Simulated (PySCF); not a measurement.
## Ni⁺: atomic calculation

Ni⁺, configuration 1s2 2s2 2p6 3s2 3p6 3d8 4p1, multiplicity 4. Computed at this level: unrestricted BHandHLYP, aug-cc-pVDZ-DK, spin-free X2C-1e, Gaussian nucleus (PySCF).

Input file:
```python
from pyscf import gto, scf, dft, mp, cc
import basis_set_exchange as bse
mol = gto.M(atom="Ni 0 0 0", charge=1, spin=3, symmetry="D2h",
            basis=gto.basis.parse(bse.get_basis("aug-cc-pVDZ-DK", elements=["Ni"], fmt="nwchem")),
            nucmod="G")
mf = dft.UKS(mol, xc="BHANDHLYP").sfx2c1e()
mf.irrep_nelec = {'Ag': (5, 3), 'B1g': (1, 1), 'B2g': (1, 1), 'B3g': (1, 1), 'B1u': (2, 2), 'B2u': (3, 2), 'B3u': (2, 2)}
mf.kernel()
```

The script is an equivalent of what the driver set up; the driver started from orbitals of its own, so the log can be shorter than this script's would be, and it computed the properties (radii, ⟨L²⟩, response) afterwards. It held the occupations shell by shell, which the script's counts by irreducible representation don't always enforce.

Hardware: 1 CPU thread, shared host.

Output (extracts):
```
damping factor = 0
level_shift factor = 0
DIIS = <class 'pyscf.scf.diis.CDIIS'>
diis_start_cycle = 1
diis_space = 10
diis_damp = 0
SCF conv_tol = 1e-09
SCF conv_tol_grad = None
number electrons alpha = 15  beta = 12
XC functionals = BHANDHLYP
    A. D. Becke.,  J. Chem. Phys. 98, 1372 (1993)
    Defined through Gaussian implementation.
cycle= 1 E= -1520.01336912184  delta_E= -0.00506  |g|= 0.0451  |ddm|= 0.169
cycle= 2 E= -1520.0133210138  delta_E= 4.81e-05  |g|= 0.0517  |ddm|= 0.0898
cycle= 3 E= -1520.01380648725  delta_E= -0.000485  |g|= 0.00264  |ddm|= 0.0442
cycle= 4 E= -1520.01381105754  delta_E= -4.57e-06  |g|= 0.000276  |ddm|= 0.0134
cycle= 5 E= -1520.01381122717  delta_E= -1.7e-07  |g|= 5.03e-05  |ddm|= 0.00343
cycle= 6 E= -1520.01381123262  delta_E= -5.45e-09  |g|= 5.72e-06  |ddm|= 0.000175
cycle= 7 E= -1520.01381123269  delta_E= -7e-11  |g|= 1.08e-06  |ddm|= 5.12e-05
converged SCF energy = -1520.01381123269  <S^2> = 3.7512955  2S+1 = 4.0006477
```

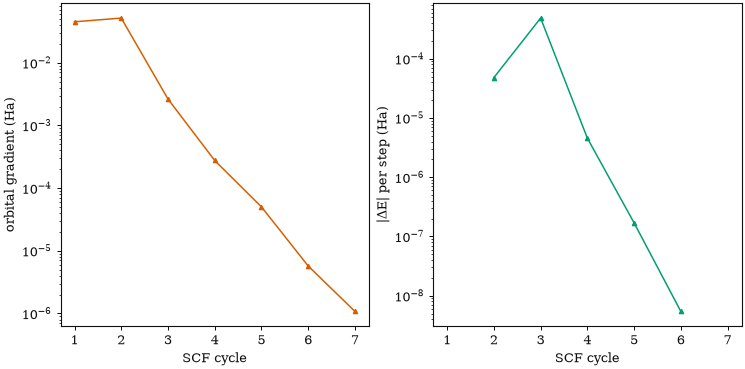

**Figure 1.** Convergence: orbital gradient and change of the energy from step to step (the smallest changes aren't drawn) against the SCF cycle. The residual falls almost steadily, with no more than small rises or pauses. It goes from 0.045 to 1.1×10⁻⁶ in 7 steps.

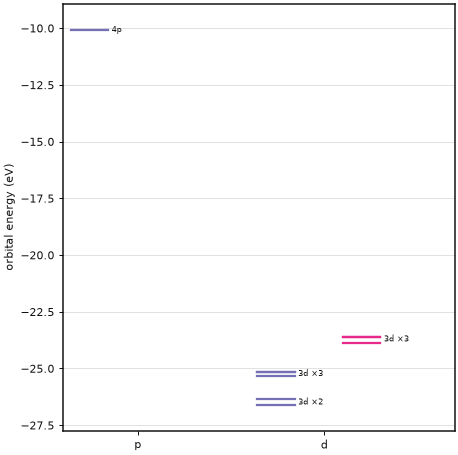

**Figure 2.** Orbital energies of the mean field, from the top down to −26.6 eV, by angular momentum, α spin at the left of each column and β at the right; ×n counts the orbitals under one label. Empty levels that the record names by l alone aren't drawn. The highest filled orbital is 4p α at −10.1 eV, the lowest empty one s α at −12.3 eV.

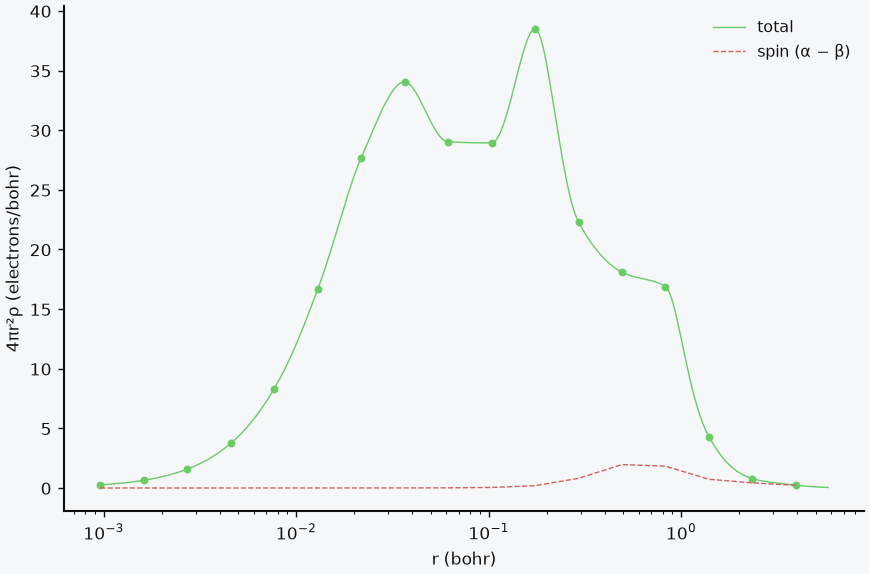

**Figure 3.** Spherically averaged radial density 4πr²ρ of the mean field and its spin part; markers are the stored points, which are sparse, and the line is a monotone interpolation between them. The largest stored value is 38.5 electrons/bohr at r = 0.17 bohr. Root-mean-square radii of the shells: 2p 0.238, 2s 0.265, 3s 0.796, 3p 0.847, 3d 1.11, 4p 3.48 bohr.

Summary:

```tsv
quantity	value
outcome	converged
total energy	−1520.0138 hartree
⟨S²⟩	3.751
⟨L²⟩	14.01
SCF iterations	7
CPU time	1.1 s (integrals apart)
```

Remarks:

The driver held the occupations shell by shell, and empty s levels lie below the filled 4p. This is not the ground configuration of the species. ⟨L²⟩ departs from that of the intended term, so the determinant mixes terms.
